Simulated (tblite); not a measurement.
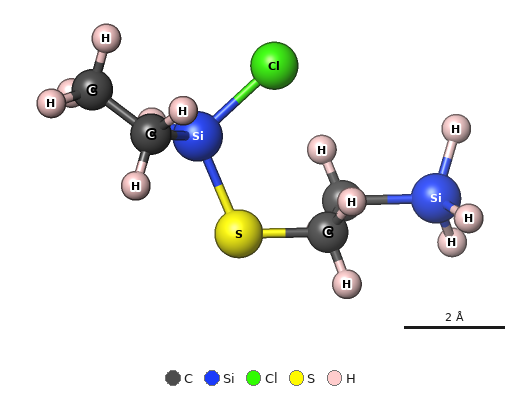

The starting structure (ball-and-stick view, seen at a tilt). Bond lengths as drawn: Cl–Si 2.10 Å, C–C 1.49 to 1.52 Å, C–H 1.11 to 1.14 Å, C–S 1.80 Å, C–Si 1.88 to 1.89 Å, H–Si 1.46 to 1.48 Å and S–Si 2.13 Å.

# Run report: C4H13ClSSi2, geometry relaxation (part 1 of 2)

The run: geometry relaxation of C4H13ClSSi2. Method and program: GFN2-xTB geometry optimisation, gas phase (tblite 0.8.0).

It belongs to a series of runs on one base structure; here: H on C replaced by CH2SiH3.

### Log
```
step      E/eV     max force
  0    -720.77862    2.333
  1    -720.97148    0.780
  2    -721.07372    0.682
  3    -721.12186    0.481
  4    -721.15415    0.454
  5    -721.17470    0.306
  6    -721.19404    0.345
  7    -721.21056    0.300
  8    -721.22480    0.327
  9    -721.23473    0.230
 10    -721.24218    0.167
 11    -721.24875    0.176
 12    -721.25483    0.193
 13    -721.26016    0.181
 14    -721.26445    0.183
 15    -721.26798    0.139
 16    -721.27133    0.143
 17    -721.27465    0.140
 18    -721.27786    0.143
 19    -721.28133    0.126
 20    -721.28572    0.194
 21    -721.29131    0.233
 22    -721.29761    0.216
 23    -721.30350    0.175
 24    -721.30812    0.139
 25    -721.31215    0.224
 26    -721.31678    0.237
 27    -721.32128    0.156
 28    -721.32467    0.129
 29    -721.32716    0.125
 30    -721.32933    0.142
 31    -721.33167    0.148
 32    -721.33404    0.124
 33    -721.33580    0.113
 34    -721.33706    0.109
 35    -721.33830    0.094
 36    -721.34028    0.081
 37    -721.34207    0.114
 38    -721.34413    0.122
 39    -721.34548    0.086
 40    -721.34637    0.060
 41    -721.34712    0.072
 42    -721.34791    0.093
 43    -721.34862    0.076
 44    -721.34917    0.043
 45    -721.34957    0.038
 46    -721.34989    0.051
 47    -721.35014    0.046
 48    -721.35033    0.032
 49    -721.35050    0.035
 50    -721.35073    0.052
 51    -721.35107    0.060
 52    -721.35152    0.051
 53    -721.35199    0.045
 54    -721.35242    0.041
 55    -721.35283    0.061
 56    -721.35336    0.074
 57    -721.35411    0.072
 58    -721.35504    0.076
 59    -721.35600    0.069
 60    -721.35689    0.080
 61    -721.35768    0.066
 62    -721.35842    0.057
 63    -721.35923    0.075
 64    -721.36017    0.104
 65    -721.36119    0.095
 66    -721.36212    0.063
 67    -721.36293    0.063
 68    -721.36374    0.085
 69    -721.36483    0.122
 70    -721.36623    0.128
 71    -721.36787    0.093
 72    -721.36939    0.099
 73    -721.37086    0.114
 74    -721.37231    0.116
 75    -721.37483    0.119
 76    -721.37726    0.130
 77    -721.37888    0.151
 78    -721.38061    0.079
 79    -721.38194    0.071
 80    -721.38309    0.073
 81    -721.38432    0.076
 82    -721.38540    0.088
 83    -721.38646    0.077
 84    -721.38761    0.079
 85    -721.38847    0.080
 86    -721.38947    0.082
 87    -721.39039    0.069
 88    -721.39107    0.045
 89    -721.39139    0.043
 90    -721.39171    0.032
 91    -721.39189    0.030
 92    -721.39207    0.030
 93    -721.39224    0.034
 94    -721.39241    0.029
 95    -721.39255    0.025
 96    -721.39266    0.021
 97    -721.39275    0.020
 98    -721.39285    0.021
 99    -721.39298    0.026
100    -721.39311    0.025
101    -721.39320    0.019
102    -721.39326    0.019
103    -721.39332    0.020
104    -721.39341    0.023
105    -721.39355    0.025
106    -721.39370    0.021
107    -721.39379    0.021
108    -721.39385    0.018
109    -721.39390    0.016
110    -721.39395    0.013
111    -721.39399    0.012
112    -721.39403    0.013
113    -721.39405    0.012
114    -721.39409    0.012
115    -721.39414    0.011
116    -721.39418    0.011
117    -721.39421    0.011
118    -721.39424    0.011
119    -721.39426    0.010
120    -721.39428    0.009
```

### Trajectory as extended XYZ (Å, eV, eV/Å), 23 of the 121 frames kept, from step=0 to step=120
```
21
Properties=species:S:1:pos:R:3:forces:R:3 step=0 energy=-720.77862
C    -3.9907    0.4092    0.2449   -2.3210  -0.1500   0.1810
C    -2.8316   -0.4982    0.5037    0.7310  -0.4380   0.4230
Si   -1.3030    0.3859   -0.1511    0.8380   0.5990   0.5140
Cl   -0.3671    1.4132    1.4206   -0.4020  -0.2840  -0.5760
S    -0.0144   -1.1475   -0.8814   -0.4800  -0.9130  -0.5680
C     1.6044   -1.1004   -0.0977    0.8110   0.4740   0.3030
C     2.2857    0.1940   -0.5214    0.0780   0.0310  -0.0410
Si    3.9858    0.2625    0.3018    0.2880   0.3380   0.5780
H    -4.1414    1.0518    1.1342    0.1360   0.0820  -0.8380
H    -4.9465   -0.2004    0.1766    0.9100   0.7070  -0.0640
H    -3.8938    0.9898   -0.6946   -0.2340  -0.2750   0.7850
H    -2.9354   -1.4714   -0.0307   -0.0040   0.5900   0.6750
H    -2.7367   -0.6239    1.6150   -0.1390  -0.4710  -1.0250
H    -1.6859    1.3351   -1.2252    0.3740  -0.2310   0.3090
H     1.5248   -1.1013    1.0058   -0.2170  -0.2510  -0.5450
H     2.1964   -1.9858   -0.4372   -0.7350   0.5960   0.2320
H     1.6535    1.0439   -0.1808    0.4500  -0.5010  -0.5560
H     2.4169    0.2023   -1.6230   -0.4150   0.1860   0.5920
H     4.1120   -0.8491    1.2691    0.0760   0.1360  -0.2310
H     4.9793    0.1955   -0.7615    0.1750  -0.0340   0.0420
H     4.0787    1.5117    1.0872    0.0820  -0.1920  -0.1910
21
Properties=species:S:1:pos:R:3:forces:R:3 step=5 energy=-721.17470
C    -4.0421    0.3930    0.2648   -0.2760   0.1320  -0.0130
C    -2.8154   -0.4679    0.4998   -0.0270  -0.2240   0.1730
Si   -1.2473    0.3852   -0.1279   -0.0430  -0.2590  -0.0770
Cl   -0.3897    1.4027    1.3858    0.1040   0.0750   0.0840
S    -0.0373   -1.2206   -0.9081    0.0030  -0.0150   0.0420
C     1.6053   -1.0659   -0.1028   -0.0860  -0.1200   0.0220
C     2.3176    0.1942   -0.5095   -0.2100   0.0050  -0.0850
Si    4.0184    0.2825    0.3250    0.0000   0.0460   0.0100
H    -4.1519    1.0924    1.0866   -0.1340   0.0910   0.0410
H    -4.9552   -0.1947    0.1708    0.0960   0.0090   0.1500
H    -3.9326    0.9743   -0.6421   -0.1190   0.0490  -0.1830
H    -2.9322   -1.4363    0.0174    0.0010  -0.0110  -0.1770
H    -2.7444   -0.6853    1.5653    0.0430  -0.0510   0.0810
H    -1.6298    1.3131   -1.1916    0.2730   0.0030  -0.0050
H     1.4888   -1.1226    0.9783   -0.2110   0.0290  -0.0070
H     2.1448   -1.9525   -0.4276   -0.0030  -0.0660  -0.0730
H     1.6862    1.0312   -0.2259    0.0780   0.2230   0.0510
H     2.3844    0.2210   -1.5952    0.1030   0.0020  -0.0930
H     4.1272   -0.8429    1.2523    0.1060  -0.0350   0.0130
H     5.0014    0.1934   -0.7457    0.1980   0.0100   0.0230
H     4.0951    1.5228    1.0846    0.1040   0.1080   0.0230
21
Properties=species:S:1:pos:R:3:forces:R:3 step=11 energy=-721.24875
C    -4.0696    0.4081    0.2751    0.0440  -0.0790   0.0370
C    -2.8422   -0.4756    0.5137    0.0490   0.0720  -0.0740
Si   -1.2477    0.3410   -0.1094    0.0030  -0.0520  -0.0980
Cl   -0.3733    1.3979    1.3788    0.0630  -0.0510   0.0830
S    -0.0557   -1.2671   -0.9186    0.0150   0.1540   0.0810
C     1.5858   -1.0650   -0.1108   -0.1470   0.0120  -0.0660
C     2.3071    0.2007   -0.5143    0.0840  -0.0300   0.0300
Si    4.0236    0.2973    0.3223    0.0780  -0.0460  -0.0260
H    -4.1970    1.1310    1.0757    0.0700   0.0200   0.0310
H    -4.9645   -0.2001    0.2223   -0.1550  -0.0540   0.0640
H    -3.9888    0.9612   -0.6585    0.0010  -0.0850   0.0060
H    -2.9518   -1.4238   -0.0182   -0.1170   0.0720   0.0170
H    -2.7510   -0.7247    1.5751   -0.1380   0.0140  -0.0860
H    -1.5076    1.2986   -1.1807    0.0770  -0.0170  -0.0270
H     1.4127   -1.1208    0.9633    0.0550   0.0450  -0.0300
H     2.1266   -1.9537   -0.4357    0.0470   0.0500   0.0650
H     1.7205    1.0758   -0.2327   -0.0410  -0.0700  -0.0120
H     2.3994    0.2238   -1.6010    0.0120  -0.0100   0.0050
H     4.1686   -0.8364    1.2409    0.0110   0.0370  -0.0030
H     5.0597    0.2021   -0.7108   -0.0210   0.0410   0.0560
H     4.1365    1.5465    1.0776    0.0110  -0.0240  -0.0520
21
Properties=species:S:1:pos:R:3:forces:R:3 step=16 energy=-721.27133
C    -4.0912    0.4027    0.2853    0.0050   0.0340  -0.0140
C    -2.8574   -0.4696    0.5025   -0.0740  -0.0040  -0.0210
Si   -1.2488    0.3357   -0.1085   -0.0440   0.0870   0.0870
Cl   -0.3509    1.3673    1.3956   -0.0310  -0.1010   0.0160
S    -0.0614   -1.2560   -0.9184    0.0390  -0.0900  -0.0900
C     1.5720   -1.0574   -0.1182    0.1250   0.0180   0.0670
C     2.3145    0.1973   -0.5156    0.0460   0.0340  -0.0180
Si    4.0339    0.2939    0.3180    0.0090   0.0050   0.0040
H    -4.1900    1.1434    1.0751    0.0360   0.0330  -0.0320
H    -4.9931   -0.2061    0.2729    0.0020   0.0390   0.0530
H    -4.0180    0.9248   -0.6646   -0.1190   0.0060  -0.0220
H    -2.9957   -1.4048   -0.0403    0.0330  -0.0390  -0.0390
H    -2.7913   -0.7329    1.5595    0.0290  -0.0340   0.0030
H    -1.4342    1.2931   -1.1920   -0.0390   0.0430  -0.0120
H     1.3978   -1.1018    0.9535    0.0300   0.0330   0.0830
H     2.1290   -1.9421   -0.4206   -0.0250  -0.0610  -0.0040
H     1.7258    1.0712   -0.2366    0.0020   0.0030  -0.0260
H     2.4147    0.2198   -1.6013   -0.0030  -0.0010  -0.0200
H     4.1907   -0.8284    1.2417   -0.0080  -0.0320   0.0370
H     5.0880    0.2186   -0.6907    0.0080  -0.0040  -0.0600
H     4.1569    1.5483    1.0570   -0.0230   0.0300   0.0070
21
Properties=species:S:1:pos:R:3:forces:R:3 step=22 energy=-721.29761
C    -4.1227    0.4107    0.2898   -0.1390   0.0310  -0.0110
C    -2.8916   -0.4714    0.4706    0.0300  -0.0240  -0.0250
Si   -1.2656    0.3363   -0.1055    0.1270  -0.1290  -0.1170
Cl   -0.3443    1.2603    1.4475   -0.0510  -0.0110   0.0370
S    -0.0353   -1.2458   -0.9285   -0.0130   0.0970   0.1350
C     1.5984   -1.0469   -0.0992   -0.0790  -0.0260  -0.0200
C     2.3496    0.1983   -0.5229   -0.1550  -0.0950  -0.0320
Si    4.0667    0.2938    0.3164   -0.0960   0.0440  -0.0120
H    -4.1518    1.1902    1.0483    0.0330   0.0260  -0.0480
H    -5.0348   -0.1804    0.3784    0.0650   0.0260   0.0680
H    -4.1382    0.8869   -0.6887    0.0520  -0.0390   0.0260
H    -3.0269   -1.3969   -0.0918   -0.0180   0.0220  -0.0490
H    -2.8249   -0.7639    1.5234    0.0320   0.0130  -0.0730
H    -1.3867    1.3104   -1.1908   -0.0830  -0.0020   0.1240
H     1.4163   -1.0546    0.9768    0.0160  -0.0210  -0.0990
H     2.1238   -1.9591   -0.3863    0.0360   0.0970   0.0740
H     1.7422    1.0670   -0.2619    0.1100   0.0260   0.0310
H     2.4339    0.2098   -1.6110    0.0700  -0.0540   0.0170
H     4.2079   -0.8233    1.2559    0.0180   0.0440  -0.0370
H     5.1128    0.2327   -0.7014    0.0290  -0.0380  -0.0250
H     4.1624    1.5630    1.0351    0.0170   0.0130   0.0360
21
Properties=species:S:1:pos:R:3:forces:R:3 step=27 energy=-721.32128
C    -4.1566    0.4231    0.2942    0.1520  -0.0250   0.0140
C    -2.9217   -0.4721    0.4218    0.0210   0.0040  -0.0130
Si   -1.2650    0.3107   -0.1093   -0.0960   0.0350   0.0580
Cl   -0.3657    1.1464    1.5045   -0.0240   0.0450   0.0520
S    -0.0191   -1.2432   -0.9155   -0.0450  -0.1390  -0.0550
C     1.6046   -1.0377   -0.0861   -0.0040   0.0160   0.0110
C     2.3640    0.1863   -0.5354    0.1150   0.0770   0.0200
Si    4.0763    0.3087    0.3033    0.1200  -0.0150   0.0180
H    -4.1072    1.2505    0.9984    0.0510   0.0140  -0.0140
H    -5.0586   -0.1463    0.5097    0.0180  -0.0070   0.0020
H    -4.2472    0.8372   -0.7065    0.0330  -0.0400  -0.0240
H    -3.0660   -1.3811   -0.1652   -0.0810   0.0380  -0.0390
H    -2.8405   -0.7935    1.4635   -0.0110  -0.0310  -0.0040
H    -1.3722    1.3328   -1.1424   -0.0450   0.0570   0.0180
H     1.4296   -1.0170    0.9857   -0.0750   0.0030   0.0790
H     2.1341   -1.9551   -0.3337    0.0460  -0.0140  -0.0390
H     1.7916    1.0779   -0.2803   -0.0840   0.0140  -0.0590
H     2.4717    0.1759   -1.6198   -0.0450  -0.0300  -0.0300
H     4.2318   -0.7972    1.2517    0.0090   0.0150  -0.0120
H     5.1341    0.2316   -0.7091   -0.0530  -0.0020   0.0330
H     4.1729    1.5791    1.0247   -0.0010  -0.0160  -0.0170
21
Properties=species:S:1:pos:R:3:forces:R:3 step=33 energy=-721.33580
C    -4.1449    0.4304    0.2961   -0.0400   0.0220  -0.0040
C    -2.9277   -0.4841    0.3979   -0.0340  -0.0110  -0.0060
Si   -1.2691    0.3008   -0.1052    0.0040   0.0490   0.0810
Cl   -0.3978    1.1075    1.5495   -0.0440  -0.0020  -0.0590
S    -0.0203   -1.2638   -0.9018    0.0360   0.0440  -0.0190
C     1.6084   -1.0291   -0.0737   -0.0010   0.0070   0.0140
C     2.3764    0.1891   -0.5376   -0.0660  -0.0070  -0.0210
Si    4.0943    0.3156    0.3027   -0.1050  -0.0120  -0.0390
H    -4.0542    1.2866    0.9627    0.0400  -0.0260  -0.0550
H    -5.0439   -0.1211    0.5744    0.0480   0.0650  -0.0060
H    -4.2780    0.7958   -0.7209    0.0460   0.0000   0.0560
H    -3.1118   -1.3635   -0.2210    0.0480  -0.0270   0.0190
H    -2.8483   -0.8307    1.4315   -0.0170  -0.0820  -0.0290
H    -1.3956    1.3656   -1.0973    0.0330  -0.0290   0.0260
H     1.4124   -0.9989    0.9964    0.0270   0.0080   0.0050
H     2.1516   -1.9428   -0.3131   -0.0380   0.0010   0.0240
H     1.7943    1.0856   -0.3171   -0.0120  -0.0030   0.0030
H     2.4780    0.1463   -1.6231    0.0270  -0.0040   0.0040
H     4.2495   -0.7859    1.2520    0.0130  -0.0220   0.0220
H     5.1380    0.2266   -0.7172    0.0150   0.0120  -0.0090
H     4.1800    1.5870    1.0189    0.0200   0.0180  -0.0050
21
Properties=species:S:1:pos:R:3:forces:R:3 step=38 energy=-721.34413
C    -4.1374    0.4372    0.2969   -0.0220  -0.0020   0.0070
C    -2.9393   -0.5011    0.3801    0.0230  -0.0680   0.0150
Si   -1.2783    0.2976   -0.0855    0.0260  -0.0760  -0.0720
Cl   -0.4281    1.0769    1.5764    0.0330   0.0650   0.0980
S    -0.0123   -1.2497   -0.8978   -0.0630   0.0090  -0.0120
C     1.6078   -1.0208   -0.0601   -0.0220   0.0080  -0.0020
C     2.3730    0.1900   -0.5443    0.0150  -0.0120   0.0030
Si    4.0880    0.3156    0.2954    0.0550   0.0330   0.0370
H    -3.9966    1.3148    0.9234    0.0220  -0.0080   0.0040
H    -5.0361   -0.0797    0.6300   -0.0060   0.0440  -0.0090
H    -4.2974    0.7695   -0.7259    0.0240   0.0140   0.0080
H    -3.1266   -1.3626   -0.2615    0.0240  -0.0090  -0.0480
H    -2.8679   -0.8925    1.3984   -0.0180   0.0030   0.0080
H    -1.3904    1.3788   -1.0600    0.0120  -0.0200   0.0010
H     1.4138   -0.9757    1.0102    0.0040   0.0140  -0.0110
H     2.1479   -1.9400   -0.2860   -0.0300   0.0130   0.0180
H     1.7864    1.0896   -0.3465    0.0220  -0.0200   0.0100
H     2.4892    0.1246   -1.6272   -0.0220  -0.0030  -0.0020
H     4.2650   -0.7795    1.2554   -0.0310   0.0340  -0.0450
H     5.1397    0.2311   -0.7209   -0.0340  -0.0040   0.0080
H     4.1909    1.5927    1.0037   -0.0130  -0.0130  -0.0120
21
Properties=species:S:1:pos:R:3:forces:R:3 step=44 energy=-721.34917
C    -4.1208    0.4370    0.2960    0.0190   0.0050  -0.0020
C    -2.9364   -0.5223    0.3781    0.0040   0.0290  -0.0070
Si   -1.2751    0.2898   -0.0716   -0.0200   0.0010   0.0280
Cl   -0.4415    1.0984    1.5965   -0.0100  -0.0290  -0.0250
S    -0.0185   -1.2483   -0.9001    0.0030   0.0010   0.0310
C     1.5982   -1.0165   -0.0572    0.0040  -0.0200   0.0040
C     2.3688    0.1874   -0.5461    0.0070   0.0130  -0.0050
Si    4.0830    0.3226    0.2939    0.0250   0.0000  -0.0060
H    -3.9580    1.3157    0.9164    0.0220  -0.0200   0.0150
H    -5.0333   -0.0508    0.6339    0.0110  -0.0040  -0.0170
H    -4.2715    0.7707   -0.7276    0.0040   0.0040   0.0020
H    -3.1175   -1.3704   -0.2853   -0.0030   0.0280   0.0250
H    -2.8788   -0.9255    1.3930   -0.0070  -0.0100  -0.0340
H    -1.3911    1.3734   -1.0438    0.0110  -0.0210   0.0060
H     1.4079   -0.9642    1.0127   -0.0400   0.0140   0.0070
H     2.1338   -1.9381   -0.2753    0.0200  -0.0370   0.0030
H     1.7832    1.0870   -0.3529   -0.0030   0.0280   0.0100
H     2.4831    0.1160   -1.6282   -0.0040   0.0020  -0.0210
H     4.2572   -0.7748    1.2478   -0.0190   0.0060   0.0000
H     5.1283    0.2307   -0.7259   -0.0050   0.0070  -0.0090
H     4.1901    1.5989    1.0002   -0.0180   0.0040  -0.0050
21
Properties=species:S:1:pos:R:3:forces:R:3 step=49 energy=-721.35050
C    -4.1145    0.4396    0.2955    0.0100   0.0040   0.0010
C    -2.9363   -0.5250    0.3748   -0.0050  -0.0070  -0.0040
Si   -1.2752    0.2860   -0.0640    0.0070   0.0040   0.0040
Cl   -0.4468    1.0953    1.6029    0.0040  -0.0190   0.0060
S    -0.0203   -1.2500   -0.8935    0.0150  -0.0310  -0.0080
C     1.5981   -1.0170   -0.0546   -0.0060   0.0110   0.0030
C     2.3686    0.1873   -0.5480   -0.0040  -0.0060   0.0010
Si    4.0841    0.3260    0.2909   -0.0200  -0.0070  -0.0160
H    -3.9390    1.3138    0.9179   -0.0140   0.0080   0.0040
H    -5.0298   -0.0417    0.6345    0.0070  -0.0030  -0.0080
H    -4.2647    0.7722   -0.7285    0.0050   0.0290   0.0120
H    -3.1178   -1.3670   -0.2936   -0.0100  -0.0080  -0.0200
H    -2.8847   -0.9390    1.3844    0.0010  -0.0050   0.0120
H    -1.3877    1.3674   -1.0369    0.0050   0.0050  -0.0120
H     1.3976   -0.9562    1.0132    0.0160  -0.0010   0.0050
H     2.1327   -1.9422   -0.2673    0.0010   0.0220   0.0220
H     1.7851    1.0895   -0.3539   -0.0030  -0.0130  -0.0030
H     2.4800    0.1136   -1.6309   -0.0060   0.0050   0.0070
H     4.2503   -0.7711    1.2457   -0.0010   0.0020   0.0070
H     5.1261    0.2326   -0.7318    0.0060   0.0090  -0.0030
H     4.1852    1.6029    0.9973   -0.0080   0.0000  -0.0100
21
Properties=species:S:1:pos:R:3:forces:R:3 step=55 energy=-721.35283
C    -4.1025    0.4499    0.2978   -0.0280   0.0070  -0.0020
C    -2.9391   -0.5328    0.3618    0.0020   0.0070  -0.0080
Si   -1.2697    0.2715   -0.0572    0.0140  -0.0370  -0.0460
Cl   -0.4501    1.0571    1.6241    0.0000   0.0000   0.0040
S    -0.0158   -1.2719   -0.8817   -0.0210   0.0140   0.0070
C     1.5957   -1.0135   -0.0431    0.0320  -0.0050   0.0160
C     2.3644    0.1849   -0.5533   -0.0160   0.0100   0.0010
Si    4.0814    0.3283    0.2765   -0.0060   0.0210   0.0240
H    -3.9153    1.3174    0.9256   -0.0030  -0.0050   0.0380
H    -5.0202   -0.0264    0.6358   -0.0250   0.0110   0.0030
H    -4.2576    0.7992   -0.7197    0.0240   0.0020  -0.0130
H    -3.1311   -1.3587   -0.3245    0.0020   0.0080  -0.0010
H    -2.8983   -0.9670    1.3645    0.0130   0.0080  -0.0230
H    -1.3689    1.3565   -1.0308    0.0130  -0.0160   0.0260
H     1.3924   -0.9349    1.0231    0.0110   0.0170   0.0060
H     2.1388   -1.9382   -0.2294    0.0100  -0.0160  -0.0180
H     1.7852    1.0888   -0.3579   -0.0270   0.0070  -0.0120
H     2.4703    0.1104   -1.6366   -0.0240  -0.0300   0.0050
H     4.2371   -0.7583    1.2455    0.0280  -0.0020  -0.0170
H     5.1271    0.2459   -0.7441   -0.0110  -0.0130   0.0160
H     4.1673    1.6089    0.9778    0.0120   0.0120  -0.0030
21
Properties=species:S:1:pos:R:3:forces:R:3 step=60 energy=-721.35689
C    -4.0824    0.4689    0.3024    0.0170   0.0030   0.0130
C    -2.9394   -0.5404    0.3413   -0.0400   0.0030   0.0000
Si   -1.2537    0.2351   -0.0557   -0.0560   0.0310   0.0480
Cl   -0.4560    1.0124    1.6427   -0.0060  -0.0060  -0.0080
S    -0.0091   -1.3152   -0.8600    0.0530  -0.0250   0.0300
C     1.5967   -1.0133   -0.0209   -0.0200   0.0000  -0.0100
C     2.3431    0.1862   -0.5587    0.0240  -0.0160   0.0000
Si    4.0650    0.3415    0.2623   -0.0040   0.0230  -0.0110
H    -3.8909    1.3051    0.9716    0.0240  -0.0220   0.0010
H    -5.0150   -0.0004    0.6092   -0.0100   0.0100  -0.0440
H    -4.2046    0.8618   -0.7042   -0.0290   0.0050   0.0250
H    -3.1480   -1.3431   -0.3671   -0.0070   0.0060  -0.0070
H    -2.9082   -1.0030    1.3306    0.0060  -0.0040   0.0030
H    -1.3308    1.3282   -1.0172    0.0180   0.0310  -0.0310
H     1.3893   -0.8996    1.0415    0.0070  -0.0600  -0.0010
H     2.1538   -1.9349   -0.1842   -0.0010   0.0200   0.0110
H     1.7578    1.0885   -0.3686   -0.0040  -0.0330  -0.0180
H     2.4323    0.0921   -1.6415    0.0200   0.0010  -0.0040
H     4.2301   -0.7422    1.2348    0.0200   0.0240  -0.0220
H     5.1169    0.2598   -0.7521   -0.0270  -0.0180   0.0010
H     4.1438    1.6294    0.9481    0.0140   0.0270   0.0250
```

Cost: the GFN2-xTB geometry optimisation behind this (21 atoms in its input) took 1.5 s of wall time on one thread of Arm Neoverse V1, with a peak memory of 0.18 GiB. The host was shared with other jobs, which can slow a run.
